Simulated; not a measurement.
# C4H6 (SMILES CC#CC) at CAM-B3LYP/cc-pVDZ

Aim: the electronic atomisation energy of C4H6 at CAM-B3LYP/cc-pVDZ, from 3 runs. 

The calculation is run with an electronic-structure code.

39 further runs of the same task are left out: 10 that didn't finish, 29 set aside as unsound or not needed.

### Step 1. The molecule

The species is C4H6 (10 atoms), meant as a singlet with charge 0. SMILES: `CC#CC`. The coordinates come from a PBE0-D4/def2-TZVP relaxation.

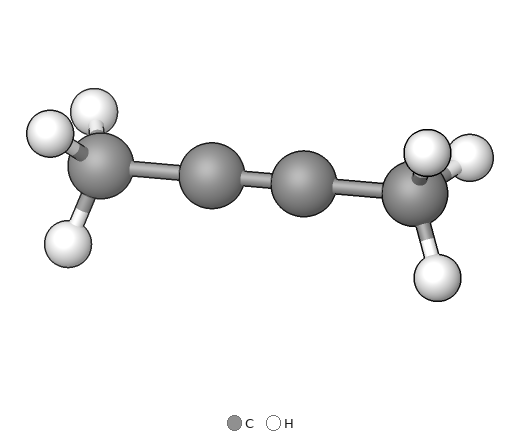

The structure, seen from a chosen angle (carbon grey, hydrogen white).

### Step 2. A single-point energy at CAM-B3LYP/cc-pVDZ

molecule.yaml reads:

```yaml
crystal:
  periodic: [false, false, false]
  atoms:
    - {symbol: C, position_ang: [-0.988400, 1.211300, -1.318100]}
    - {symbol: C, position_ang: [-0.283900, 0.351000, -0.385600]}
    - {symbol: C, position_ang: [0.299800, -0.361500, 0.386500]}
    - {symbol: C, position_ang: [1.005100, -1.221500, 1.318700]}
    - {symbol: H, position_ang: [-1.555600, 0.623200, -2.044200]}
    - {symbol: H, position_ang: [-1.691300, 1.865400, -0.795800]}
    - {symbol: H, position_ang: [-0.291300, 1.844700, -1.872600]}
    - {symbol: H, position_ang: [2.083000, -1.195200, 1.139600]}
    - {symbol: H, position_ang: [0.830200, -0.909200, 2.351500]}
    - {symbol: H, position_ang: [0.675500, -2.259300, 1.223000]}
basis:
  gaussian:
    orbitals: cc-pVDZ
total_charge: 0
hamiltonian:
  xc: {name: CAM-B3LYP}
accuracy: high
output: {orbitals: {seedname: orbitals}}
```

Command:

```
$ dft run molecule.yaml --threads 1 --pin off --max-ram 3480MiB --events-out events.jsonl --progress --plain --runs-dir runs
```

Log:

```text
Warning: RAYON_NUM_THREADS=1 ignored (pool sized by the plan → 1); use --threads N
Functional definition: CAM-B3LYP
  name "CAM-B3LYP"
  parameter alpha = 0.19
  parameter beta = 0.46
  parameter omega = 0.33/bohr
  parameter ac = 0.81
  exchange = (1 - alpha - beta)*b88_x + beta*b88_x_sr(omega) + alpha*exact_x + beta*exact_x_lr(omega)
  correlation = (1 - ac)*vwn5_c + ac*lyp_c
2002 factors; integrals over basis functions are off by at most 1.3e-8 eV
424 factors; integrals over basis functions are off by at most 2.1e-9 eV
mean field evaluation 1: about -4237.7738 eV, gradient 3.9e1 eV
mean field evaluation 2: about -4239.8365 eV, gradient 2.7e1 eV
mean field evaluation 4: about -4241.7312 eV, gradient 5.6e-1 eV
mean field evaluation 8: about -4241.7296 eV, gradient 1.9e-3 eV
mean field evaluation 16: about -4241.7296 eV, gradient 3.8e-7 eV
mean field -4241.72960993 eV, -155.8806880173 hartree, gradient 1.4e-8 eV, S^2 0.000000; 0 other end points of the search recorded, 0 dependent functions left out
reference -4241.72963010 eV, -155.8806887584 hartree; 15, 15 occupied and 71, 71 virtual orbitals, 2002 factors
Total energy: -4241.72963010 eV, -155.8806887584 hartree
```

Wall time 6.6 s (1 thread of Arm Neoverse V1, shared host); peak memory 0.28 GiB.

### Step 3. The C atom, same level

in.yaml reads:

```yaml
crystal:
  periodic: [false, false, false]
  atoms:
    - {symbol: C, position_ang: [0.000000, 0.000000, 0.000000]}
basis:
  gaussian:
    orbitals: cc-pVDZ
magnetization:
  spin_polarized: true
  initial_magnetization: 2
hamiltonian:
  xc: {name: CAM-B3LYP}
accuracy: high
```

Run the same way, it converges to -37.82936 Eh (log not shown).

### Step 4. The H atom, same level

job.yaml reads:

```yaml
crystal:
  periodic: [false, false, false]
  atoms:
    - {symbol: H, position_ang: [0.000000, 0.000000, 0.000000]}
basis:
  gaussian:
    orbitals: cc-pVDZ
magnetization:
  spin_polarized: true
  initial_magnetization: 1
hamiltonian:
  xc: {name: CAM-B3LYP}
accuracy: high
```

Command:

```
$ dft run job.yaml --threads 1 --pin off --max-ram 3480MiB --events-out events.jsonl --progress --plain --runs-dir runs
```

Log:

```text
Warning: RAYON_NUM_THREADS=1 ignored (pool sized by the plan → 1); use --threads N
Functional definition: CAM-B3LYP
  name "CAM-B3LYP"
  parameter alpha = 0.19
  parameter beta = 0.46
  parameter omega = 0.33/bohr
  parameter ac = 0.81
  exchange = (1 - alpha - beta)*b88_x + beta*b88_x_sr(omega) + alpha*exact_x + beta*exact_x_lr(omega)
  correlation = (1 - ac)*vwn5_c + ac*lyp_c
15 factors; integrals over basis functions are off by at most 4.6e-8 eV
15 factors; integrals over basis functions are off by at most 8.5e-10 eV
mean field evaluation 1: about -13.5409 eV, gradient 7.1e-1 eV
mean field evaluation 2: about -13.5416 eV, gradient 7.3e-1 eV
mean field evaluation 4: about -13.5484 eV, gradient 6.8e-5 eV
mean field evaluation 8: about -13.5484 eV, gradient 4.1e-10 eV
mean field -13.54838089 eV, -0.4978938142 hartree, gradient 3.6e-10 eV, S^2 0.750000; 0 other end points of the search recorded, 0 dependent functions left out
reference -13.54839015 eV, -0.4978941546 hartree; 1, 0 occupied and 4, 5 virtual orbitals, 15 factors
Total energy: -13.54839015 eV, -0.4978941546 hartree
```

Wall time 0.18 s (1 thread of Arm Neoverse V1, shared host).

### Step 5. Summary of results

Level: CAM-B3LYP/cc-pVDZ.

| quantity | value |
| --- | --- |
| molecule: total energy | -155.88069 Eh |
| molecule: HOMO energy | -8.29 eV |
| molecule: LUMO energy | 3.12 eV |
| molecule: HOMO–LUMO gap | 11.41 eV |
| C atom: total energy | -37.82936 Eh |
| C atom: ⟨S²⟩ | 2.002 |
| H atom: total energy | -0.49789 Eh |
| H atom: ⟨S²⟩ | 0.750 |
| electronic atomisation energy | 42.881 eV |

In words: Taking the molecule apart into free atoms costs 42.88 eV (989 kcal/mol), before zero-point energy and without spin-orbit coupling.
